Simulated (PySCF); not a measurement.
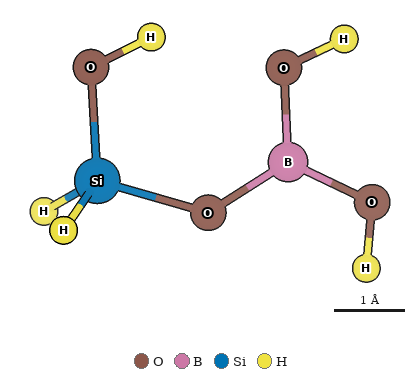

*The structure as given in the input (ball-and-stick view, seen on its broad side).*

**Excited-state calculation of BSiH5O4**

System: BSiH5O4.
Method: TDDFT CAM-B3LYP/def2-SVPD, vertical, gas phase, core orbitals frozen in the response (PySCF 2.14.0).

The geometry comes from this level: PBE0-D3(BJ)/def2-SVP.

## Log
```
coarse grid: 10160 points
cycle   1  E = -617.7389038487  dE =  8.439e-01  |g| = 1.150e+00  |ddm| = 4.823e+00
cycle   2  E = -617.6397105300  dE =  9.919e-02  |g| = 1.397e+00  |ddm| = 2.700e+00
cycle   3  E = -617.9852126749  dE = -3.455e-01  |g| = 6.912e-02  |ddm| = 1.323e+00
cycle   4  E = -617.9857745470  dE = -5.619e-04  |g| = 4.686e-02  |ddm| = 1.140e-01
cycle   5  E = -617.9861614175  dE = -3.869e-04  |g| = 8.368e-03  |ddm| = 4.699e-02
cycle   6  E = -617.9861750733  dE = -1.366e-05  |g| = 1.433e-03  |ddm| = 1.504e-02
cycle   7  E = -617.9861753748  dE = -3.015e-07  |g| = 1.007e-03  |ddm| = 2.636e-03
final grid: 94832 points
cycle   8  E = -618.0957941920  dE = -3.147e-05  |g| = 2.799e-03  |ddm| = 7.175e-02
cycle   9  E = -618.0957937537  dE =  4.383e-07  |g| = 3.385e-03  |ddm| = 6.246e-03
cycle  10  E = -618.0957957345  dE = -1.981e-06  |g| = 2.769e-04  |ddm| = 2.770e-03
cycle  11  E = -618.0957957468  dE = -1.233e-08  |g| = 1.937e-04  |ddm| = 6.479e-04
cycle  12  E = -618.0957957536  dE = -6.861e-09  |g| = 3.217e-05  |ddm| = 2.100e-04
cycle  13  E = -618.0957957539  dE = -2.456e-10  |g| = 9.249e-06  |ddm| = 6.668e-05
```

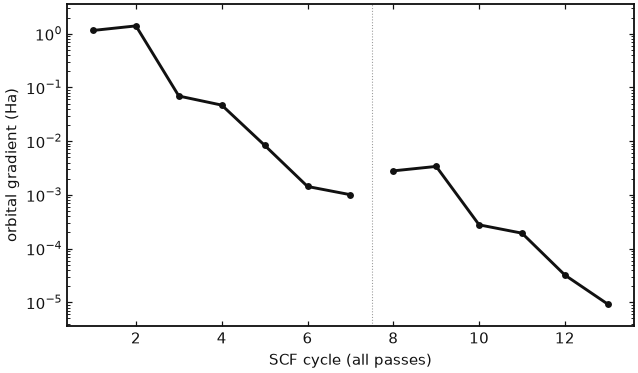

*Convergence of the self-consistent field: orbital gradient against the SCF cycle. The dotted line marks the change from a coarse to the final integration grid.*

The first 7 cycles use a coarse grid, the final grid takes over at cycle 8, and the field converges after 13 cycles in all.

```
converged SCF energy = -618.0957957539

Static polarisability (au): isotropic 53.351, principal 45.483 53.531 61.039

Singlet excitations
state   eV       nm        f      main configurations
  1   7.5396    164.4   0.00573   H->L 0.71, H->L+3 0.10
  2   7.7625    159.7   0.00347   H->L+1 0.37, H->L+2 0.34, H->L+3 0.20
  3   8.2612    150.1   0.00292   H-1->L 0.47, H-3->L 0.34
  4   8.5070    145.7   0.00359   H-3->L 0.29, H->L+4 0.29, H-1->L 0.09
  5   8.6585    143.2   0.03030   H->L+4 0.46, H->L+2 0.21, H-1->L 0.09
  6   8.6757    142.9   0.06580   H-2->L 0.75

Triplet excitations (Tamm-Dancoff, eV): 7.2880 7.3547
Vertical ionisation energy (delta-SCF) = 10.9429 eV
```

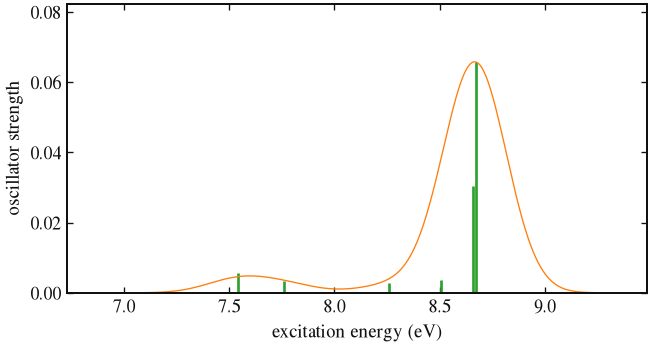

*Computed excitations as sticks (degenerate states added up, dark ones marked on the axis), with a Gaussian envelope of 0.35 eV full width at half maximum, scaled to the tallest.*

Of the 6 states the lowest lies at 7.54 eV (f = 0.006); the strongest line is at 8.68 eV, or 143 nm (f = 0.066).

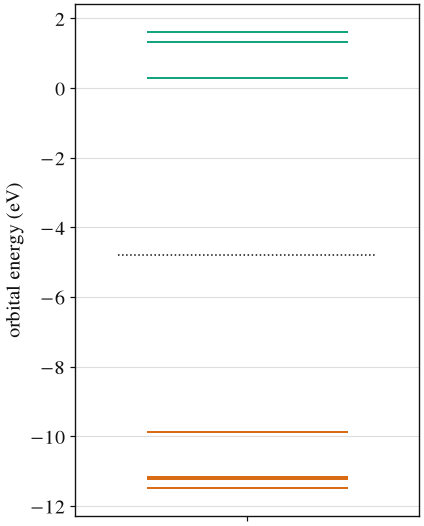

*Orbital energies near the frontier; the dotted line parts filled from empty levels, and levels within 0.02 eV of each other stand side by side.*

Highest filled −9.88 eV, lowest empty 0.29 eV, 10.17 eV apart.

This output came from the following input.

## Input file
```
{"job": {"kind": "uv", "xc": "CAM-B3LYP", "basis": "def2-SVPD", "nstates": 6, "ntriplets": 2, "ip": true}, "charge": 0, "multiplicity": 1}
O     -1.583769     0.214546    -1.858052
B     -0.733505    -0.098957    -0.843249
O     -0.541728    -1.422286    -0.522103
O     -0.071336     0.859958    -0.144061
Si     1.024979     0.747290     1.122773
O      1.306820    -0.837513     1.480711
H     -1.636177     1.166428    -1.990815
H     -1.058498    -2.011899    -1.080080
H      2.275474     1.424210     0.685332
H      0.431259     1.466576     2.282494
H      0.779550    -1.446649     0.940732
```

The first line tells a small driver script what to run in PySCF; the rest is the geometry in Å.

Run as:
```bash
OMP_NUM_THREADS=1 python <driver script> task.json out
```

## Key numbers

- outcome: converged
- total energy: −618.095796 hartree
- HOMO: −9.88 eV
- LUMO: 0.29 eV
- dipole moment: 2.14 D
- mean polarisability: 53.35 a.u.
- vertical ionisation energy: 10.94 eV
- lowest singlet excitation: 7.54 eV
- hardware: 1 CPU thread, shared host
- wall time: 55 s
- peak memory: 0.89 GiB

Hardware: one thread of Intel Xeon Platinum 8259CL. The machine was shared with other jobs.
